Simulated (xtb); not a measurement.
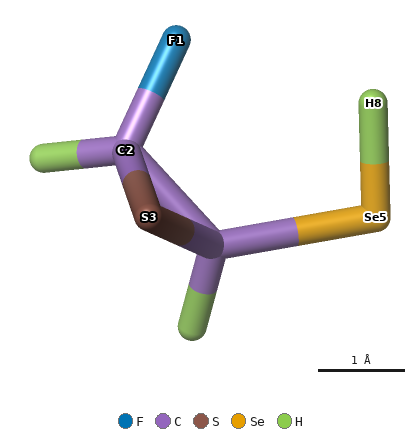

*The input geometry (stick view, seen on its broad side; atoms are numbered from 1 in the order of the input).*

Bond lengths as drawn: C–C 1.53 Å, C–F 1.45 Å, C–H 1.14 Å, C–S 1.75 to 1.76 Å, C–Se 1.96 Å and H–Se 1.38 Å.

## Run report: C₂H₃FSSe, geometry relaxation (part 1 of 3)

C₂H₃FSSe, computed with GFN2-xTB (xtb 6.7.1).

Log
```
* xtb version 6.7.1
   ID    Z sym.   atoms
    1    9 f      1
    2    6 c      2, 4
    3   16 s      3
    4   34 se     5
    5    1 h      6-8

           -------------------------------------------------
          |                Calculation Setup                |
           -------------------------------------------------

          program call               : xtb -c 0 --input input.inp -o normal --gfn 2 -- coord
          coordinate file            : coord
          omp threads                :                     1

           -------------------------------------------------
          |                 G F N 2 - x T B                 |
           -------------------------------------------------

      * Hamiltonian:
        H0-scaling (s, p, d)           1.850000    2.230000    2.230000
        zeta-weighting                 0.500000
      * Dispersion:
        s8                             2.700000
        a1                             0.520000
        a2                             5.000000
        s9                             5.000000
      * Repulsion:
        kExp                           1.500000    1.000000
        rExp                           1.000000
      * Coulomb:
        alpha                          2.000000
        third order                    shell-resolved
        anisotropic                    true
        a3                             3.000000
        a5                             4.000000
        cn-shift                       1.200000
        cn-exp                         4.000000
        max-rad                        5.000000

          ...................................................
          :                      SETUP                      :
          :.................................................:
          :  # basis functions                  35          :
          :  # atomic orbitals                  33          :
          :  # shells                           15          :
          :  # electrons                        30          :
          :  max. iterations                   250          :
          :  Hamiltonian                  GFN2-xTB          :
          :  restarted?                      false          :
          :  GBSA solvation                  false          :
          :  PC potential                    false          :
          :  electronic temp.          300.0000000     K    :
          :  accuracy                    1.0000000          :
          :  -> integral cutoff          0.2500000E+02      :
          :  -> integral neglect         0.1000000E-07      :
          :  -> SCF convergence          0.1000000E-05 Eh   :
          :  -> wf. convergence          0.1000000E-03 e    :
          :  Broyden damping             0.4000000          :
          :  net charge                          0          :
          :  unpaired electrons                  0          :
          ...................................................

 iter      E             dE          RMSdq      gap      omega  full diag
   1    -16.9477926 -0.169478E+02  0.611E+00    3.95       0.0  T
   2    -16.9796311 -0.318385E-01  0.427E+00    3.34       1.0  T
   3    -16.9837415 -0.411045E-02  0.155E+00    3.35       1.0  T
   4    -16.9868569 -0.311533E-02  0.367E-01    3.16       1.0  T
   5    -16.9868596 -0.269339E-05  0.127E-01    3.18       1.0  T
   6    -16.9868698 -0.102062E-04  0.563E-02    3.17       1.0  T
   7    -16.9868782 -0.845591E-05  0.196E-02    3.17       1.8  T
   8    -16.9868783 -0.119029E-06  0.823E-03    3.17       4.3  T
   9    -16.9868784 -0.167621E-07  0.314E-03    3.17      11.3  T
  10    -16.9868784 -0.888303E-08  0.877E-04    3.17      40.3  T
  11    -16.9868784 -0.335717E-09  0.222E-04    3.17     159.4  T

   *** convergence criteria satisfied after 11 iterations ***

         #    Occupation            Energy/Eh            Energy/eV
      -------------------------------------------------------------
         1        2.0000           -0.8298943             -22.5826
       ...           ...                  ...                  ...
         9        2.0000           -0.5168674             -14.0647
        10        2.0000           -0.4976115             -13.5407
        11        2.0000           -0.4885028             -13.2928
        12        2.0000           -0.4827241             -13.1356
        13        2.0000           -0.4682332             -12.7413
        14        2.0000           -0.4088013             -11.1241
        15        2.0000           -0.3921429             -10.6708 (HOMO)
        16                         -0.2755121              -7.4971 (LUMO)
        17                         -0.2468203              -6.7163
        18                         -0.1847044              -5.0261
        19                         -0.1445819              -3.9343
        20                         -0.1027890              -2.7970
       ...                                ...                  ...
        33                          0.9732846              26.4844
      -------------------------------------------------------------
                  HL-Gap            0.1166308 Eh            3.1737 eV
             Fermi-level           -0.3338275 Eh           -9.0839 eV

 SCC (total)                   0 d,  0 h,  0 min,  0.016 sec
 SCC setup                      ...        0 min,  0.000 sec (  0.864%)
 Dispersion                     ...        0 min,  0.000 sec (  0.366%)
 classical contributions        ...        0 min,  0.000 sec (  0.142%)
 integral evaluation            ...        0 min,  0.002 sec ( 12.138%)
 iterations                     ...        0 min,  0.008 sec ( 53.470%)
 molecular gradient             ...        0 min,  0.005 sec ( 31.150%)
 printout                       ...        0 min,  0.000 sec (  1.689%)

         :::::::::::::::::::::::::::::::::::::::::::::::::::::
         ::                     SUMMARY                     ::
         :::::::::::::::::::::::::::::::::::::::::::::::::::::
         :: total energy             -16.907647308472 Eh    ::
         :: gradient norm              0.090629078313 Eh/a0 ::
         :: HOMO-LUMO gap              3.173684599270 eV    ::
         ::.................................................::
         :: SCC energy               -16.986876344507 Eh    ::
         :: -> isotropic ES            0.017324956484 Eh    ::
         :: -> anisotropic ES          0.001605571886 Eh    ::
         :: -> anisotropic XC          0.004418913464 Eh    ::
         :: -> dispersion             -0.005783005196 Eh    ::
         :: repulsion energy           0.079229036035 Eh    ::
         :: add. restraining           0.000000000000 Eh    ::
         :: total charge               0.000000000000 e     ::
         :::::::::::::::::::::::::::::::::::::::::::::::::::::

      -----------------------------------------------------------
     |                   =====================                   |
     |                        A N C O P T                        |
     |                   =====================                   |
     |               Approximate Normal Coordinate               |
     |                Rational Function Optimizer                |
      -----------------------------------------------------------
      -----------------------------------------------------------
     |                   =====================                   |
     |                        A N C O P T                        |
     |                   =====================                   |
     |               Approximate Normal Coordinate               |
     |                Rational Function Optimizer                |
      -----------------------------------------------------------

          ...................................................
          :                      SETUP                      :
          :.................................................:
          :   optimization level            normal          :
          :   max. optcycles                   200          :
          :   ANC micro-cycles                  20          :
          :   degrees of freedom                18          :
          :.................................................:
          :   RF solver                   davidson          :
          :   write xtbopt.log                true          :
          :   linear?                        false          :
          :   energy convergence         0.5000000E-05 Eh   :
          :   grad. convergence          0.1000000E-02 Eh/α :
          :   maxmium RF displ.          1.0000000          :
          :   Hlow (freq-cutoff)         0.1000000E-01      :
          :   Hmax (freq-cutoff)         5.0000000          :
          :   S6 in model hess.         20.0000000          :
          ...................................................

generating ANC from exact Hessian ...
Using Lindh-Hessian (2007)
 Shifting diagonal of input Hessian by    4.6749588745108499E-003
 Lowest  eigenvalues of input Hessian
    0.000000    0.000000    0.000000    0.000000    0.000000    0.000000
    0.010000    0.032010    0.043705    0.045119    0.077798    0.114020
    0.145450    0.172651    0.204786    0.224100    0.469452    0.555033
 Highest eigenvalues
    0.734093    0.989961    1.143049    1.167403    1.390483    2.004265

........................................................................
.............................. CYCLE    1 ..............................
........................................................................

 iter      E             dE          RMSdq      gap      omega  full diag
   1    -16.9868784 -0.169869E+02  0.558E-05    3.17       0.0  T
   2    -16.9868784 -0.277112E-12  0.358E-05    3.17     988.2  T
   3    -16.9868784 -0.532907E-13  0.131E-05    3.17    2695.3  T
     SCC iter.                  ...        0 min,  0.003 sec
     gradient                   ...        0 min,  0.005 sec
 * total energy  :   -16.9076473 Eh     change       -0.8641976E-10 Eh
   gradient norm :     0.0906296 Eh/α   predicted     0.0000000E+00 (-100.00%)
   displ. norm   :     0.2069456 α      lambda       -0.1380782E-01
   maximum displ.:     0.1169641 α      in ANC's #11, #6, #4, ...

........................................................................
.............................. CYCLE    2 ..............................
........................................................................

 iter      E             dE          RMSdq      gap      omega  full diag
   1    -17.0037713 -0.170038E+02  0.566E-01    3.25       0.0  T
   2    -17.0039925 -0.221208E-03  0.312E-01    3.26       1.0  T
   3    -17.0039999 -0.742378E-05  0.119E-01    3.27       1.0  T
   4    -17.0040274 -0.274788E-04  0.459E-02    3.26       1.0  T
   5    -17.0040290 -0.160756E-05  0.181E-02    3.26       2.0  T
   6    -17.0040294 -0.352483E-06  0.813E-03    3.26       4.3  T
   7    -17.0040294 -0.654111E-07  0.296E-03    3.26      11.9  T
   8    -17.0040294 -0.154866E-08  0.108E-03    3.26      32.7  T
   9    -17.0040294 -0.307896E-09  0.246E-04    3.26     143.6  T
  10    -17.0040294 -0.581935E-10  0.865E-05    3.26     408.6  T
     SCC iter.                  ...        0 min,  0.006 sec
     gradient                   ...        0 min,  0.004 sec
 * total energy  :   -16.9177105 Eh     change       -0.1006318E-01 Eh
   gradient norm :     0.0532516 Eh/α   predicted    -0.7199580E-02 ( -28.46%)
   displ. norm   :     0.1684206 α      lambda       -0.6833878E-02
   maximum displ.:     0.1188928 α      in ANC's #11, #6, #10, ...

........................................................................
.............................. CYCLE    3 ..............................
........................................................................

 iter      E             dE          RMSdq      gap      omega  full diag
   1    -17.0158342 -0.170158E+02  0.541E-01    3.29       0.0  T
   2    -17.0161832 -0.348998E-03  0.290E-01    3.30       1.0  T
   3    -17.0162153 -0.320459E-04  0.120E-01    3.31       1.0  T
   4    -17.0162322 -0.169914E-04  0.519E-02    3.31       1.0  T
   5    -17.0162344 -0.212405E-05  0.207E-02    3.31       1.7  T
   6    -17.0162348 -0.441049E-06  0.874E-03    3.31       4.0  T
   7    -17.0162349 -0.473001E-07  0.313E-03    3.31      11.3  T
   8    -17.0162349 -0.215952E-08  0.950E-04    3.31      37.2  T
   9    -17.0162349 -0.100858E-09  0.288E-04    3.31     122.6  T
     SCC iter.                  ...        0 min,  0.005 sec
     gradient                   ...        0 min,  0.005 sec
 * total energy  :   -16.9215331 Eh     change       -0.3822558E-02 Eh
   gradient norm :     0.0240168 Eh/α   predicted    -0.3513865E-02 (  -8.08%)
   displ. norm   :     0.0683737 α      lambda       -0.7785679E-03
   maximum displ.:     0.0287486 α      in ANC's #4, #6, #7, ...

........................................................................
.............................. CYCLE    4 ..............................
........................................................................

 iter      E             dE          RMSdq      gap      omega  full diag
   1    -17.0143967 -0.170144E+02  0.163E-01    3.30       0.0  T
   2    -17.0144278 -0.311064E-04  0.832E-02    3.31       1.0  T
   3    -17.0144303 -0.252537E-05  0.411E-02    3.31       1.0  T
   4    -17.0144316 -0.133460E-05  0.133E-02    3.31       2.7  T
   5    -17.0144318 -0.155048E-06  0.431E-03    3.31       8.2  T
   6    -17.0144318  0.353586E-08  0.181E-03    3.31      19.6  T
   7    -17.0144318 -0.756887E-08  0.736E-04    3.31      48.1  T
   8    -17.0144318 -0.789804E-10  0.205E-04    3.31     172.4  T
     SCC iter.                  ...        0 min,  0.004 sec
     gradient                   ...        0 min,  0.009 sec
 * total energy  :   -16.9220322 Eh     change       -0.4991017E-03 Eh
   gradient norm :     0.0133808 Eh/α   predicted    -0.3911022E-03 ( -21.64%)
   displ. norm   :     0.0333114 α      lambda       -0.2341343E-03
   maximum displ.:     0.0170926 α      in ANC's #3, #7, #18, ...

........................................................................
.............................. CYCLE    5 ..............................
........................................................................

 iter      E             dE          RMSdq      gap      omega  full diag
   1    -17.0134577 -0.170135E+02  0.744E-02    3.29       0.0  T
   2    -17.0134638 -0.615688E-05  0.432E-02    3.30       1.0  T
   3    -17.0134641 -0.330276E-06  0.206E-02    3.30       1.7  T
   4    -17.0134643 -0.142773E-06  0.799E-03    3.30       4.4  T
   5    -17.0134644 -0.136849E-06  0.354E-03    3.30      10.0  T
   6    -17.0134644 -0.743437E-08  0.164E-03    3.30      21.5  T
   7    -17.0134644 -0.206962E-08  0.532E-04    3.30      66.5  T
   8    -17.0134644 -0.721485E-10  0.139E-04    3.30     255.1  T
     SCC iter.                  ...        0 min,  0.006 sec
     gradient                   ...        0 min,  0.007 sec
 * total energy  :   -16.9221834 Eh     change       -0.1512943E-03 Eh
   gradient norm :     0.0070103 Eh/α   predicted    -0.1171959E-03 ( -22.54%)
   displ. norm   :     0.0170659 α      lambda       -0.7025128E-04
   maximum displ.:     0.0086422 α      in ANC's #3, #18, #4, ...

........................................................................
.............................. CYCLE    6 ..............................
........................................................................

 iter      E             dE          RMSdq      gap      omega  full diag
   1    -17.0129297 -0.170129E+02  0.443E-02    3.29       0.0  T
   2    -17.0129304 -0.700346E-06  0.281E-02    3.30       1.3  T
   3    -17.0129304 -0.210534E-09  0.814E-03    3.30       4.3  T
   4    -17.0129305 -0.500516E-07  0.402E-03    3.30       8.8  T
   5    -17.0129305 -0.283708E-07  0.214E-03    3.30      16.5  T
   6    -17.0129305  0.169678E-10  0.112E-03    3.30      31.6  T
   7    -17.0129305 -0.169970E-08  0.298E-04    3.30     118.7  T
   8    -17.0129305 -0.296403E-10  0.658E-05    3.30     537.2  T
     SCC iter.                  ...        0 min,  0.005 sec
     gradient                   ...        0 min,  0.005 sec
 * total energy  :   -16.9222292 Eh     change       -0.4576002E-04 Eh
   gradient norm :     0.0034521 Eh/α   predicted    -0.3513453E-04 ( -23.22%)
   displ. norm   :     0.0094039 α      lambda       -0.2219945E-04
   maximum displ.:     0.0040113 α      in ANC's #5, #18, #7, ...

........................................................................
.............................. CYCLE    7 ..............................
........................................................................

 iter      E             dE          RMSdq      gap      omega  full diag
   1    -17.0128841 -0.170129E+02  0.246E-02    3.30       0.0  T
   2    -17.0128844 -0.286145E-06  0.161E-02    3.30       2.2  T
   3    -17.0128844  0.464859E-07  0.849E-03    3.30       4.2  T
   4    -17.0128845 -0.120765E-06  0.301E-03    3.30      11.8  T
   5    -17.0128845 -0.502865E-08  0.146E-03    3.30      24.2  T
   6    -17.0128845  0.487788E-11  0.891E-04    3.30      39.7  T
   7    -17.0128845 -0.807148E-09  0.226E-04    3.30     156.3  T
     SCC iter.                  ...        0 min,  0.004 sec
     gradient                   ...        0 min,  0.004 sec
 * total energy  :   -16.9222438 Eh     change       -0.1457471E-04 Eh
   gradient norm :     0.0017878 Eh/α   predicted    -0.1110188E-04 ( -23.83%)
   displ. norm   :     0.0092849 α      lambda       -0.7459885E-05
   maximum displ.:     0.0040004 α      in ANC's #9, #10, #2, ...
```

Run time: the xtb run behind this (8 atoms in its input) took 0.22 s of wall time on one thread of Intel Xeon at 2.5 GHz (Skylake/Cascade Lake). The command was `xtb -c 0 --input input.inp -o normal --gfn 2 -- coord | tee xtb.out`. The host was shared with other jobs.
